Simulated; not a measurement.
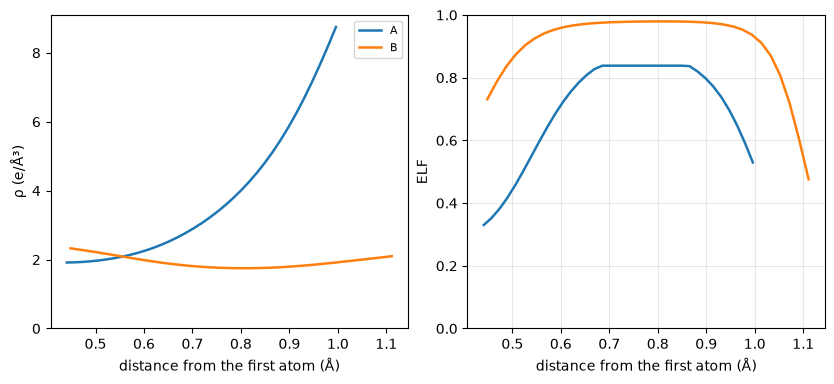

Figure 1: C2F4. Electron density and ELF along straight lines between neighbouring atoms. The curves leave out the atomic cores.

Geometry: B3LYP/6-31G*.

Computed with isolated molecule in a Gaussian basis; Kohn-Sham density functional theory, functional PBE0.

Input

```
basis:
  gaussian:
    orbitals: def2-TZVPD
crystal:
  periodic: [false, false, false]
  atoms:
    - {symbol: C, position_ang: [-1.112846, -0.295470, 0.257151]}
    - {symbol: C, position_ang: [0.313928, 0.326789, 0.161852]}
    - {symbol: F, position_ang: [-2.139927, 0.566627, 0.202347]}
    - {symbol: F, position_ang: [0.117117, 1.612827, 0.044689]}
    - {symbol: F, position_ang: [-1.173169, -0.961200, 1.422761]}
    - {symbol: F, position_ang: [-1.229083, -1.166553, -0.759339]}
hamiltonian:
  xc: pbe0
output: {forces: true, orbitals: {seedname: orbitals}}
```

Launched as:

```sh
dft run input.yaml --threads 1 --pin off --max-ram 2610MiB --events-out events.jsonl --progress --plain --runs-dir runs
```

Which curve belongs to which contact (C–C and C–F)? The first atom named is at distance zero.

Answer. Curve A: C–F (1.31 Å): ρ at the midpoint is about 2.5 e/Å³; the ELF peaks at about 0.85 between the atoms: a polar covalent bond. Curve B: C–C (1.56 Å): ρ is about 1.8 e/Å³ halfway; the ELF peaks at about 1 between the atoms, as expected for a shared electron pair.

Cost: the run behind this (6 atoms in its input) took 28 s (wall time) on one thread of AMD EPYC (Zen 3). The host was shared, and the program was a development build.
